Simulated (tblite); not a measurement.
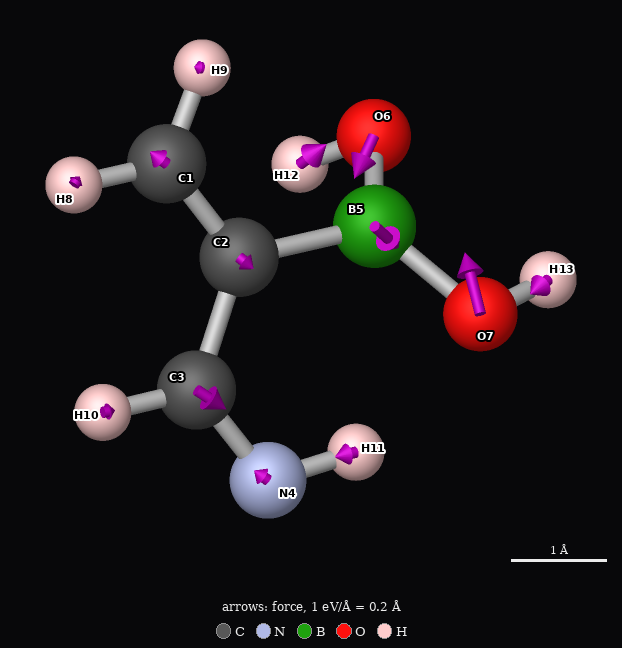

Starting geometry of C3H6BNO2 with the computed forces as purple arrows. The picture is a ball-and-stick view, seen at a tilt.

The calculation used tblite, GFN2-xTB geometry optimisation, gas phase. 

Question: What follows when this structure is relaxed?

Answer: It isn't relaxed: the largest force vector, on O7, is 3.53 eV/Å. The final displacements follow the starting forces only in part (cosine between the two patterns 0.31). The largest move after the best rigid fit is that of H12, 1.10 Å. Largest moves by element: H 1.10 Å, N 0.43 Å, O 0.34 Å, B 0.33 Å, C 0.19 Å. Among the contacts that change: B5–O6 1.479 → 1.360 Å, B5–O7 1.451 → 1.348 Å, O6–H12 1.007 → 0.955 Å, O7–H13 1.002 → 0.959 Å. Among the angles between lasting bonds that change: B5–O6–H12 104.2° → 116.6°, C2–C3–N4 120.3° → 128.5°, B5–O7–H13 106.0° → 114.1°. Groups turn about B5–O6 by about 55°. The energy falls by 1.141 eV in 84 geometry steps. Cost: 0.39 s on 1 thread of Arm Neoverse V1 (shared host).
